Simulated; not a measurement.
# CH8BNS: the cost of one run

Method: RKS PBE0-D4/def2-SVP.

## Step 1: The starting structure

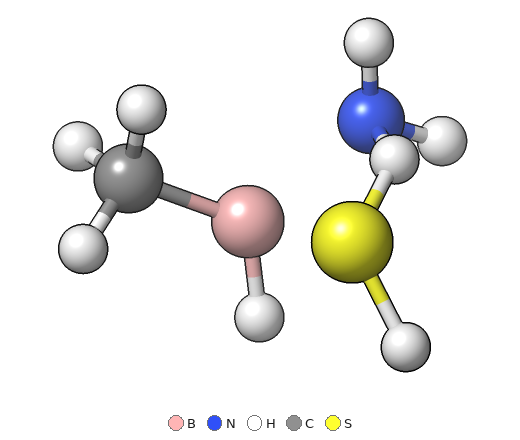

The starting structure, seen from a chosen angle (boron pink, nitrogen blue, hydrogen white, carbon grey, sulfur yellow).

As a file:

```xyz
12

B     0.0000    0.0000    0.0000
N     0.0000    0.0000    1.9000
H    -0.8770   -0.2713    2.4300
H     0.8770    0.2713    2.4300
C     1.3856    0.0000   -0.8000
H     1.7152   -1.0462   -0.9702
H     1.2491    0.5080   -1.7774
H     2.1552    0.5381   -0.2082
H    -1.0305    0.0000   -0.5950
S    -0.2739    2.0601    0.6906
H    -1.5750    2.4834    0.3940
H    -0.1503    1.1307    1.7562
```

## Step 2: A restrained relaxation towards end A

Springs on the bonds that form and break draw the guess towards this end; the thresholds are loose.

Contents of input.yaml:

```yaml
crystal:
  periodic: [false, false, false]
  atoms:
    - { symbol: B, position_ang: [0.0, 0.0, 0.0] }
    - { symbol: "N", position_ang: [0.0, 0.0, 1.9] }
    - { symbol: H, position_ang: [-0.877, -0.2713, 2.43] }
    - { symbol: H, position_ang: [0.877, 0.2713, 2.43] }
    - { symbol: C, position_ang: [1.3856, 0.0, -0.8] }
    - { symbol: H, position_ang: [1.7152, -1.0462, -0.9702] }
    - { symbol: H, position_ang: [1.2491, 0.508, -1.7774] }
    - { symbol: H, position_ang: [2.1552, 0.5381, -0.2082] }
    - { symbol: H, position_ang: [-1.0305, 0.0, -0.595] }
    - { symbol: S, position_ang: [-0.2739, 2.0601, 0.6906] }
    - { symbol: H, position_ang: [-1.575, 2.4834, 0.394] }
    - { symbol: H, position_ang: [-0.1503, 1.1307, 1.7562] }
basis:
  gaussian: { orbitals: def2-SVP }
hamiltonian:
  xc: pbe0
  dispersion: d4
relax:
  f_tol: 0.15
  max_steps: 25
  restrain:
    - { distance: [0, 9], at: 3.09, k: 30.0 }
    - { distance: [11, 1], at: 2.26, k: 30.0 }
    - { distance: [0, 1], at: 1.55, k: 30.0 }
    - { distance: [11, 9], at: 1.4, k: 30.0 }
```

The run is started by

```
$ dft run input.yaml --threads 2 --pin off --max-ram 3072MiB --backend cpu --events-out ev --progress --plain --runs-dir out
```

Q: Estimate wall time and peak memory on 2 threads of Arm Neoverse V1, shared host.

About 34 s, with a peak of 0.21 GiB.
